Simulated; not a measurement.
## The perfect Pt wire along [111], 7 atoms a period

Wanted: the relaxed geometry and the bands of the Pt wire along [111], 7 atoms a period.

Calculated with an electronic-structure code; DFT PBE, plane waves, PAW; relaxation of a wire's period; PAW set soft_1, in the first sound run; inputs show where later runs differ.

## 1. The structure

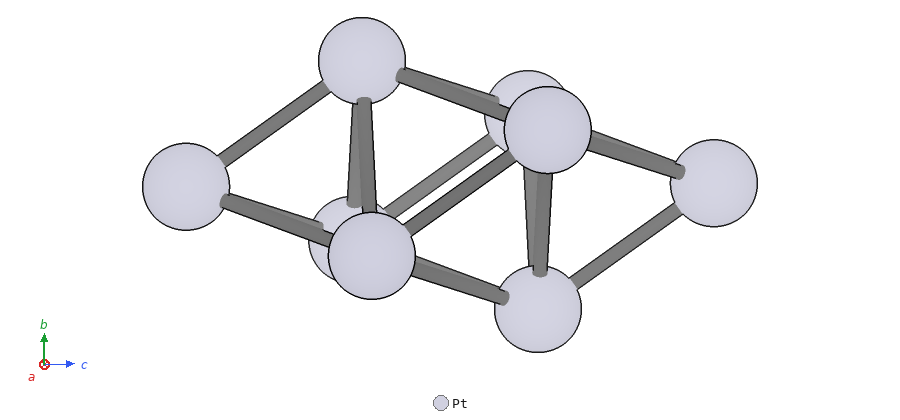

The cell as given, from the side, with the c axis across the page (platinum light grey). Some periodic images of atoms are drawn too.

The cell holds 7 atoms: 7 Pt. Cell: a = 9.607 Å, b = 10.041 Å, c = 6.876 Å, α = 90.0°, β = 90.0°, γ = 90.0°. Vacuum lies along a and b. The structure's axis is c.

## 2. The relaxed wire

Band widths follow the bond lengths, so the wire is relaxed first. The atoms and the third cell vector are free; the box across stays fixed as vacuum. A Fermi-Dirac smearing is set since the result may be a metal. The pressure printed is a third of the stress's trace over the whole box, vacuum included; only the stress along the axis is relaxed.

input.yaml

```yaml
crystal:
  lattice:
    - [9.607, 0.0, 0.0]
    - [0.0, 10.041, 0.0]
    - [0.0, 0.0, 6.876241706]
  atoms:
    - { symbol: Pt, position: [0.500011134, 0.500024471, 0.0] }
    - { symbol: Pt, position: [0.353908608, 0.419318082, 0.333333333] }
    - { symbol: Pt, position: [0.500011134, 0.66143725, 0.333333333] }
    - { symbol: Pt, position: [0.646113659, 0.419318082, 0.333333333] }
    - { symbol: Pt, position: [0.353908608, 0.58073086, 0.666666667] }
    - { symbol: Pt, position: [0.500011134, 0.338611692, 0.666666667] }
    - { symbol: Pt, position: [0.646113659, 0.58073086, 0.666666667] }
kpoints:
  mp_grid: { grid: [1, 1, 12] }
scf:
  occupations: { method: fermi_dirac, width: 0.05 }
hamiltonian:
  xc: pbe
  pseudopotentials: { kind: paw, paw: { folder: soft_1 } }
relax:
  cell: { fix: [a, b, alpha, beta, gamma] }
  max_steps: 45
  f_tol: 0.03
```

Started as:

```sh
$ dft run input.yaml --threads 4 --pin off --max-ram 16384MiB --backend cpu --events-out ev --progress --plain --runs-dir out
```

Numbers of over 12 decimals in the logs are rounded to 6 here.

What it wrote:

```text
Engine: dft, aarch64-unknown-linux-gnu
Pseudopotentials: kind: paw
Pseudopotential: Pt, paw, valence charge 18, recommended cutoff 420 eV (normal), soft_1/Pt.paw
Functional definition: PBE
  parameter kappa = 0.804
  parameter beta = 0.066725
  exchange = pbe_x(kappa = kappa, mu = beta*pi^2/3)
  correlation = pbe_c(beta = beta)
Crystal: 7 atoms, lattice volume = 663.309 Å³
Basis set: ecut = 420 eV, 12927 PW (Γ), exchange–correlation on 144×144×96 points (8 copies of the dense FFT grid, shifted against one another)
Bands: 76, of which v1, the nominal top of the filled ones, is band 63 counted from 1 (62 counted from 0)
Symmetry: 4 space group operations
Space group: P2/m (ITA 10), of the structure as read, at distance tolerance 8.7e-5 Å
k-points: 7 of 12
Non-local potential: Pt, projectors of the file, l = 0: 3, l = 1: 2, l = 2: 2, l = 3: 1
PAW form: soft (Blöchl's): semilocal exchange-correlation on the pseudo side does not see the compensation charge
PAW one-centre angular grid: Pt, 590 points (default); XC on 64 Gauss nodes
Initial density: superposition of atomic densities (neutral atoms: chi_scale 0, normalization atom)
Initial wavefunctions: pseudopotential atomic-orbital guess
Functional: x = pbe(κ = 0.804, μ = 0.219515), c = pbe(β = 0.066725)
SCF iter   1: F=—  HF=-87660.251638 eV  |F-HF|=—  |Δ(HF+E_count)|=         —  Δρ=2.49e-2  dr2=5.87e0  ethr=3.10e-3  ⟨swp⟩=6.3  Hψ=2006  notcnv=0  defer=3
preconditioner: auto → LDOS  [metal: Δε(μ)=0.036 eV  Ē_g=4.381 eV  σ=0.050 eV  W_gap=0.18  n_scr=104 (ndim 8)  ℏωp=12.1 eV  f_vac=0.670  D(μ)=29.89/eV (n_scr^D=262)  β→1.0]
SCF iter   2: F=—  HF=-87660.506809 eV  |F-HF|=—  |Δ(HF+E_count)|=   2.55e-1  Δρ=2.65e-2  dr2=9.41e0  ethr=3.10e-3  ⟨swp⟩=3.1  Hψ=1340  notcnv=0  defer=20
SCF iter   3: F=—  HF=-87658.622319 eV  |F-HF|=—  |Δ(HF+E_count)|=    1.88e0  Δρ=5.32e-3  dr2=1.38e-1  ethr=3.10e-3  ⟨swp⟩=2.1  Hψ=930  notcnv=0  defer=23
SCF iter   4: F=—  HF=-87658.622739 eV  |F-HF|=—  |Δ(HF+E_count)|=   4.20e-4  Δρ=3.88e-3  dr2=6.09e-2  ethr=1.10e-4  ⟨swp⟩=2.0  Hψ=851  notcnv=0  defer=24
SCF iter   5: F=—  HF=-87658.619856 eV  |F-HF|=—  |Δ(HF+E_count)|=   2.88e-3  Δρ=1.07e-3  dr2=8.94e-3  ethr=4.83e-5  ⟨swp⟩=2.0  Hψ=817  notcnv=0  defer=24
SCF iter   6: F=—  HF=-87658.620356 eV  |F-HF|=—  |Δ(HF+E_count)|=   4.99e-4  Δρ=3.83e-4  dr2=1.44e-3  ethr=7.09e-6  ⟨swp⟩=2.6  Hψ=772  notcnv=0  defer=24
SCF iter   7: F=—  HF=-87658.620795 eV  |F-HF|=—  |Δ(HF+E_count)|=   4.40e-4  Δρ=2.12e-4  dr2=3.85e-4  ethr=1.14e-6  ⟨swp⟩=2.1  Hψ=737  notcnv=0  defer=24
SCF iter   8: F=—  HF=-87658.620794 eV  |F-HF|=—  |Δ(HF+E_count)|=   1.57e-6  Δρ=1.14e-4  dr2=1.51e-4  ethr=3.06e-7  ⟨swp⟩=2.0  Hψ=728  notcnv=0  defer=24
SCF iter   9: F=—  HF=-87658.620812 eV  |F-HF|=—  |Δ(HF+E_count)|=   1.86e-5  Δρ=7.06e-5  dr2=5.94e-5  ethr=1.20e-7  ⟨swp⟩=1.0  Hψ=508  notcnv=0  defer=24
SCF iter  10: F=—  HF=-87658.621039 eV  |F-HF|=—  |Δ(HF+E_count)|=   2.27e-4  Δρ=4.32e-5  dr2=2.15e-5  ethr=4.72e-8  ⟨swp⟩=1.0  Hψ=525  notcnv=0  defer=24
SCF iter  11: F=—  HF=-87658.621040 eV  |F-HF|=—  |Δ(HF+E_count)|=   1.06e-6  Δρ=1.89e-5  dr2=3.62e-6  ethr=1.71e-8  ⟨swp⟩=1.0  Hψ=508  notcnv=0  defer=24
SCF iter  12: F=—  HF=-87658.621040 eV  |F-HF|=—  |Δ(HF+E_count)|=   3.11e-7  Δρ=8.97e-6  dr2=5.55e-7  ethr=2.87e-9  ⟨swp⟩=2.4  Hψ=743  notcnv=0  defer=24
SCF iter  13: F=—  HF=-87658.621041 eV  |F-HF|=—  |Δ(HF+E_count)|=   2.20e-7  Δρ=3.40e-6  dr2=1.27e-7  ethr=4.41e-10  ⟨swp⟩=2.3  Hψ=718  notcnv=0  defer=24
SCF iter  14: F=-87658.621041 eV  HF=-87658.621041 eV  |F-HF|=8.27e-9  |Δ(HF+E_count)|=   2.14e-8  Δρ=1.21e-6  dr2=1.45e-8  ethr=7.94e-11  ⟨swp⟩=4.0  Hψ=1704  notcnv=0
SCF 1 converged in 14 iterations: F = -87658.621041 eV  dr2 = 1.45e-8
  greatest PAW one-centre occupation: 1.000 electrons in one spin orbital (limit 2), on the Pt atom at site 0 (counted from 0), in its partial waves of l = 0
relax step   1: F+E_penalty+E_count = -87658.62104067 eV  Δ(F+E_penalty+E_count) = +0.000e0 eV  max|allowed force component| = 2.025e0 eV/Å  Δτ_max = 0.0000 Å  P = -3.052 GPa  Ω = 663.309 Å³  fix = [a, b, alpha, beta, gamma]  reactions: a -2.352, b -2.386 GPa; alpha -0.005 GPa/rad  (14 SCF iters, dr2 threshold 1.00e-7 eV, accepted)
Crystal: 7 atoms, lattice volume = 642.198 Å³
Basis set: ecut = 420 eV, 12539 PW (Γ), exchange–correlation on 144×144×96 points (8 copies of the dense FFT grid, shifted against one another)
Initial density: handed on by an earlier stage of this run
Initial wavefunctions: those handed on with the density
iter 1 solved again at ethr=1.78e-3 eV; its pass at ethr=3.10e-3 eV (dr2=2.24e0 eV) is discarded
SCF iter   1: F=—  HF=-87659.520976 eV  |F-HF|=—  |Δ(HF+E_count)|=         —  Δρ=1.90e-2  dr2=2.25e0  ethr=1.78e-3  ⟨swp⟩=1.9  Hψ=2540  notcnv=0
preconditioner: auto → LDOS  [metal: Δε(μ)=0.012 eV  Ē_g=5.178 eV  σ=0.050 eV  W_gap=0.06  n_scr=96 (ndim 8)  ℏωp=12.3 eV  f_vac=0.702  D(μ)=21.84/eV (n_scr^D=168)  β→1.0]
SCF iter   2: F=—  HF=-87659.697317 eV  |F-HF|=—  |Δ(HF+E_count)|=   1.76e-1  Δρ=2.39e-2  dr2=3.44e0  ethr=1.78e-3  ⟨swp⟩=3.6  Hψ=933  notcnv=0
SCF iter   3: F=—  HF=-87659.118720 eV  |F-HF|=—  |Δ(HF+E_count)|=   5.79e-1  Δρ=5.26e-3  dr2=1.41e-1  ethr=1.78e-3  ⟨swp⟩=2.1  Hψ=725  notcnv=0  defer=23
SCF iter   4: F=—  HF=-87659.119837 eV  |F-HF|=—  |Δ(HF+E_count)|=   1.12e-3  Δρ=2.83e-3  dr2=6.10e-2  ethr=1.12e-4  ⟨swp⟩=2.1  Hψ=822  notcnv=0  defer=23
SCF iter   5: F=—  HF=-87659.112858 eV  |F-HF|=—  |Δ(HF+E_count)|=   6.98e-3  Δρ=8.86e-4  dr2=1.23e-2  ethr=4.84e-5  ⟨swp⟩=2.3  Hψ=743  notcnv=0  defer=23
SCF iter   6: F=—  HF=-87659.112164 eV  |F-HF|=—  |Δ(HF+E_count)|=   6.93e-4  Δρ=3.71e-4  dr2=1.11e-3  ethr=9.76e-6  ⟨swp⟩=2.0  Hψ=681  notcnv=0  defer=23
SCF iter   7: F=—  HF=-87659.112239 eV  |F-HF|=—  |Δ(HF+E_count)|=   7.48e-5  Δρ=1.13e-4  dr2=2.08e-4  ethr=8.84e-7  ⟨swp⟩=2.0  Hψ=792  notcnv=0  defer=23
SCF iter   8: F=—  HF=-87659.112460 eV  |F-HF|=—  |Δ(HF+E_count)|=   2.21e-4  Δρ=5.81e-5  dr2=2.70e-5  ethr=1.65e-7  ⟨swp⟩=2.0  Hψ=782  notcnv=0  defer=23
SCF iter   9: F=—  HF=-87659.112466 eV  |F-HF|=—  |Δ(HF+E_count)|=   5.69e-6  Δρ=4.34e-5  dr2=1.41e-5  ethr=2.14e-8  ⟨swp⟩=2.0  Hψ=757  notcnv=0  defer=23
SCF iter  10: F=—  HF=-87659.112465 eV  |F-HF|=—  |Δ(HF+E_count)|=   8.86e-7  Δρ=1.80e-5  dr2=3.80e-6  ethr=1.12e-8  ⟨swp⟩=1.0  Hψ=509  notcnv=0  defer=23
SCF iter  11: F=—  HF=-87659.112465 eV  |F-HF|=—  |Δ(HF+E_count)|=   9.99e-8  Δρ=9.07e-6  dr2=1.22e-6  ethr=3.01e-9  ⟨swp⟩=1.0  Hψ=509  notcnv=0  defer=23
[...]
SCF iter   9: F=—  HF=-87659.863516 eV  |F-HF|=—  |Δ(HF+E_count)|=   2.46e-4  Δρ=1.25e-4  dr2=9.91e-5  ethr=1.77e-7  ⟨swp⟩=2.4  Hψ=790  notcnv=0  defer=24
SCF iter  10: F=—  HF=-87659.863503 eV  |F-HF|=—  |Δ(HF+E_count)|=   1.28e-5  Δρ=5.41e-5  dr2=2.53e-5  ethr=7.86e-8  ⟨swp⟩=1.7  Hψ=623  notcnv=0  defer=24
SCF iter  11: F=—  HF=-87659.863502 eV  |F-HF|=—  |Δ(HF+E_count)|=   1.20e-6  Δρ=1.62e-5  dr2=2.01e-6  ethr=2.01e-8  ⟨swp⟩=1.0  Hψ=508  notcnv=0  defer=24
SCF iter  12: F=—  HF=-87659.863502 eV  |F-HF|=—  |Δ(HF+E_count)|=   7.00e-8  Δρ=1.16e-5  dr2=1.20e-6  ethr=5.56e-10  ⟨swp⟩=5.0  Hψ=1920  notcnv=0
SCF iter  13: F=-87659.863501 eV  HF=-87659.863502 eV  |F-HF|=4.83e-7  |Δ(HF+E_count)|=   1.87e-7  Δρ=6.03e-6  dr2=5.52e-7  ethr=5.56e-10  ⟨swp⟩=3.0  Hψ=1747  notcnv=0
SCF 3 converged in 13 iterations: F = -87659.863501 eV  dr2 = 5.52e-7
relax step   3: F+E_penalty+E_count = -87659.86350122 eV  Δ(F+E_penalty+E_count) = -7.510e-1 eV  max|allowed force component| = 5.253e-1 eV/Å  Δτ_max = 0.1341 Å  P = -0.849 GPa  Ω = 625.944 Å³  energy of the carried Pulay correction = +2.548e-3 eV  fix = [a, b, alpha, beta, gamma]  reactions: a -0.582, b -0.617 GPa; alpha -0.005 GPa/rad  (13 SCF iters, dr2 threshold 7.00e-7 eV, accepted)
[...]
relax step   4: F+E_penalty+E_count = -87659.93363640 eV  Δ(F+E_penalty+E_count) = -7.014e-2 eV  max|allowed force component| = 7.157e-2 eV/Å  Δτ_max = 0.0100 Å  P = -0.129 GPa  Ω = 615.995 Å³  energy of the carried Pulay correction = +3.252e-3 eV  fix = [a, b, alpha, beta, gamma]  reactions: a -0.034, b -0.070 GPa; alpha -0.004 GPa/rad  (10 SCF iters, dr2 threshold 7.00e-7 eV, accepted)
[...]
relax step   5: F+E_penalty+E_count = -87659.93681955 eV  Δ(F+E_penalty+E_count) = -3.183e-3 eV  max|allowed force component| = 3.157e-2 eV/Å  Δτ_max = 0.0037 Å  P = +0.049 GPa  Ω = 612.751 Å³  energy of the carried Pulay correction = +3.484e-3 eV  fix = [a, b, alpha, beta, gamma]  reactions: a +0.085, b +0.055 GPa; alpha -0.005 GPa/rad  (10 SCF iters, dr2 threshold 3.20e-7 eV, accepted)
[...]
relax step   6: F+E_penalty+E_count = -87659.93742052 eV  Δ(F+E_penalty+E_count) = -6.010e-4 eV  max|allowed force component| = 2.149e-2 eV/Å  Δτ_max = 0.0074 Å  P = +0.020 GPa  Ω = 611.599 Å³  energy of the carried Pulay correction = +3.567e-3 eV  fix = [a, b, alpha, beta, gamma]  reactions: a +0.036, b +0.018 GPa; alpha -0.002 GPa/rad  (12 SCF iters, dr2 threshold 6.23e-8 eV, accepted)
Basis set: ecut = 420 eV, 11989 PW (Γ), exchange–correlation on 144×144×90 points (8 copies of the dense FFT grid, shifted against one another)
Initial wavefunctions: pseudopotential atomic-orbital guess (no wavefunctions were taken with the density)
iter 1 solved again at ethr=1.87e-6 eV; its pass at ethr=3.10e-3 eV (dr2=2.36e-3 eV) is discarded
SCF iter   1: F=—  HF=-87659.931406 eV  |F-HF|=—  |Δ(HF+E_count)|=         —  Δρ=1.38e-4  dr2=1.89e-5  ethr=1.87e-6  ⟨swp⟩=3.0  Hψ=3508  notcnv=0
preconditioner: auto → LDOS  [metal: Δε(μ)=0.011 eV  Ē_g=4.963 eV  σ=0.050 eV  W_gap=0.06  n_scr=96 (ndim 8)  ℏωp=12.6 eV  f_vac=0.679  D(μ)=40.02/eV (n_scr^D=426)  β→1.0]
SCF iter   2: F=—  HF=-87659.931424 eV  |F-HF|=—  |Δ(HF+E_count)|=   1.88e-5  Δρ=4.28e-5  dr2=6.54e-6  ethr=1.50e-8  ⟨swp⟩=2.0  Hψ=987  notcnv=0
SCF iter   3: F=—  HF=-87659.931661 eV  |F-HF|=—  |Δ(HF+E_count)|=   2.36e-4  Δρ=1.92e-5  dr2=1.66e-6  ethr=5.19e-9  ⟨swp⟩=2.0  Hψ=930  notcnv=0
SCF iter   4: F=—  HF=-87659.931661 eV  |F-HF|=—  |Δ(HF+E_count)|=   2.90e-7  Δρ=6.75e-6  dr2=4.08e-7  ethr=1.32e-9  ⟨swp⟩=2.0  Hψ=788  notcnv=0
SCF iter   5: F=—  HF=-87659.931661 eV  |F-HF|=—  |Δ(HF+E_count)|=   3.68e-8  Δρ=3.23e-6  dr2=1.43e-7  ethr=3.24e-10  ⟨swp⟩=1.0  Hψ=532  notcnv=0
SCF iter   6: F=—  HF=-87659.931661 eV  |F-HF|=—  |Δ(HF+E_count)|=   2.47e-9  Δρ=2.41e-6  dr2=7.47e-8  ethr=1.14e-10  ⟨swp⟩=1.0  Hψ=532  notcnv=0
SCF iter   7: F=—  HF=-87659.931661 eV  |F-HF|=—  |Δ(HF+E_count)|=   4.18e-9  Δρ=1.46e-6  dr2=2.40e-8  ethr=5.93e-11  ⟨swp⟩=1.0  Hψ=532  notcnv=0
SCF iter   8: F=—  HF=-87659.931661 eV  |F-HF|=—  |Δ(HF+E_count)|=  6.40e-10  Δρ=2.98e-7  dr2=8.16e-10  ethr=1.91e-11  ⟨swp⟩=2.0  Hψ=730  notcnv=0
SCF iter   9: F=-87659.931661 eV  HF=-87659.931661 eV  |F-HF|=2.91e-11  |Δ(HF+E_count)|=  7.28e-11  Δρ=9.61e-8  dr2=6.15e-11  ethr=1.00e-12  ⟨swp⟩=3.1  Hψ=2126  notcnv=0
SCF 7 converged in 9 iterations: F = -87659.931661 eV  dr2 = 6.15e-11
relax step   7: F+E_penalty+E_count = -87659.93166059 eV  Δ(F+E_penalty+E_count) = +5.760e-3 eV  max|allowed force component| = 2.043e-2 eV/Å  Δτ_max = 0.0000 Å  P = +0.026 GPa  Ω = 611.599 Å³  fix = [a, b, alpha, beta, gamma]  reactions: a +0.041, b +0.023 GPa; alpha -0.002 GPa/rad  stress off target by 1.43e-2 GPa on what of the cell is left free  SCF on the basis re-selected at this cell (its energy is not comparable with the rows above)  (9 SCF iters)
basis re-selected at this cell: Δ(F+E_penalty+E_count) = +5.760e-3 eV, ΔP = +0.006 GPa vs the last step (what re-selecting the basis moved, of the pressure what is left beyond the Pulay correction that the steps carried, after the strain that the cell walked since its last selection, with what the two solves' SCF thresholds leave and, on support functions, any second-order correction that the steps lacked; it is no measure of the basis error at this ecutwfc). The dense FFT grid was sized anew with the basis: this SCF ran on 72×72×45 points, the steps before it on 72×72×48, so part of this shift can come from that change (see relax.cell in the input reference). [rest of the remark cut]
SCF converged after 9 iterations
Free energy (F): -87659.931661 eV
Harris-Foulkes:  -87659.931661 eV  (|F-HF|=2.91e-11)
Internal energy: -87659.634712 eV  (E = F + TS)
E sigma→0 (E₀):  -87659.783187 eV
Entropy (-TS):   -0.296948 eV (-42.421 meV/atom)
Fermi energy:    -0.054945 eV
--- Per-component energies (eV) ---
  E_band       = -3722.985972
  E_kinetic    = 4182.991412
  E_local      = -50917.202756  (includes V_loc(G=0)·N_el)
  E_nonlocal   = 1434.974694
  E_hartree    = 22842.814229
  E_xc         = -1612.029123
  E_vxc        = -1878.810305  (∫ρ·V_xc dr)
  E_paw        = -66391.666277  (= ΣΔE_a)
  E_vpaw       = -2230.576497  (= ΣTr[D̂ρ^β])
  E_aug_tail   = 0.007719  (compensation charges beyond the density's cutoff)
  E_ewald      = 2800.475390
  E_smearing   = -0.296948  (= −TS)
  E_closure    = 0.000000  (closes the sum)
  Σ components = -87659.931661   (vs F -87659.931661, Δ=0.00e0)
--- Forces (eV/Å), atoms counted from 1 ---
  atom   1  Pt     0.00000000     0.00000000     0.00000000
  atom   2  Pt     0.02042676    -0.00870569    -0.00069207
  atom   3  Pt     0.00000000    -0.00323347    -0.00408570
  atom   4  Pt    -0.02042676    -0.00870569    -0.00069207
  atom   5  Pt     0.02042676     0.00870569     0.00069207
  atom   6  Pt     0.00000000     0.00323347     0.00408570
  atom   7  Pt    -0.02042676     0.00870569     0.00069207
  max |Σ_I F_I| component: 1.73e-18 eV/Å
--- Stress (GPa, compression-positive) ---
        0.040639       0.000000       0.000000
        0.000000       0.022722       0.001574
        0.000000       0.001574       0.014315
  P = ⅓ Tr σ = 0.0259 GPa (0.259 kbar)
--- Relaxed structure (6 steps of the walk, 6 accepted, 1 SCFs on fresh bases) ---
  F+E_penalty+E_count = -87659.93166059 eV   max|allowed force component| = 2.043e-2 eV/Å   (the final SCF, on the basis selected at the relaxed cell)
  cell:  # Å, volume = 611.5991 Å³
    - [9.607, 0, 0]
    - [0, 10.041, 0]
    - [0, 0, 6.340187]
  atoms:
    - { symbol: Pt, position: [0.500011, 0.500024471, 2.0948071501070542e-19] }
    - { symbol: Pt, position: [0.361370, 0.422178, 0.328300] }
    - { symbol: Pt, position: [0.500011, 0.654114, 0.327183] }
    - { symbol: Pt, position: [0.638652, 0.422178, 0.328300] }
    - { symbol: Pt, position: [0.361370, 0.577871, 0.671700] }
    - { symbol: Pt, position: [0.500011, 0.345935, 0.672817] }
    - { symbol: Pt, position: [0.638652, 0.577871, 0.671700] }
```

It took 38 s on 4 threads of Arm Neoverse V2, shared host; peak memory 1.4 GiB; 2.5 min of CPU time.

(Continued in part 2 of 2.)

[Logs are printed without paths, hosts, clocks, repeated set-up lines and the standing remarks that a program may print on its own settings, such as how far it seeks lower states.]

[Hosts, paths, dates, database ids (printed as entryN), source tags and the programs' standing remarks are cut or masked in the printed files.]
